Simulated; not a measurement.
# Work function of La/Ta(110)

A slab of La/Ta(110) between vacuum on both sides (PBE, 6 × 6 k-points in the plane). The curve is the electrostatic potential energy of an electron, averaged over planes parallel to the surface; zero is the Fermi level.

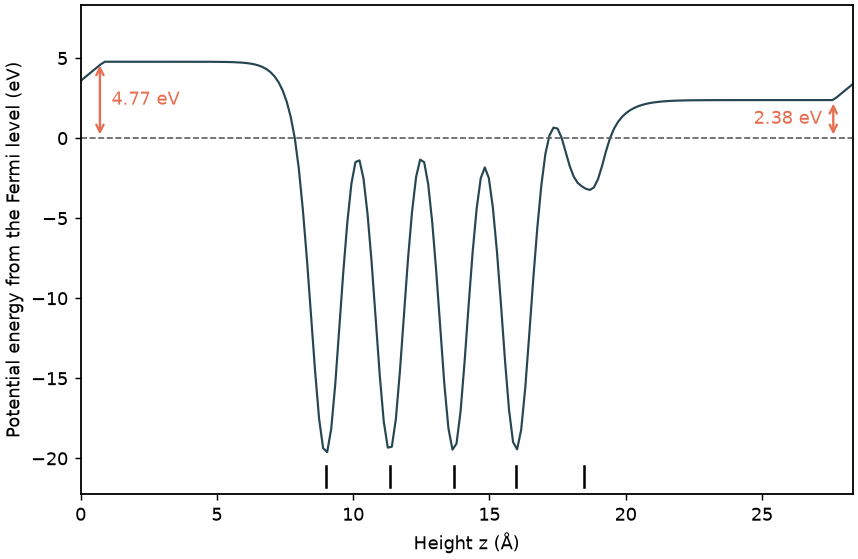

Away from the slab the potential is flat, and its height above the Fermi level is the work function: 2.38 eV on the upper face and 4.77 eV on the lower one. The difference of 2.39 eV is the step that the slab's dipole makes between its two sides. The kink at the cell's edge is the counter-step of the dipole correction. The ticks at the foot mark the five atomic layers, the adsorbate among them, 9.5 Å from the first to the last. There is one La atom to 31.0 Å² of surface. La sits on the upper face alone, in hollows; whether it would rather sit elsewhere isn't told here. The lower face is bare. Near the atoms the curve depends on how their cores are smoothed; only its flat parts count here. With so few layers the work function can still change by about a tenth of an eV as the slab grows.

Unless a measurement is named, the values are calculated.

Measured cost: 11 min on 4 threads of Arm Neoverse V1, shared host (relaxation of atoms and DOS, PBE, LaTa16, 17 atoms, k-mesh 6×6×1, cutoff 420 eV).
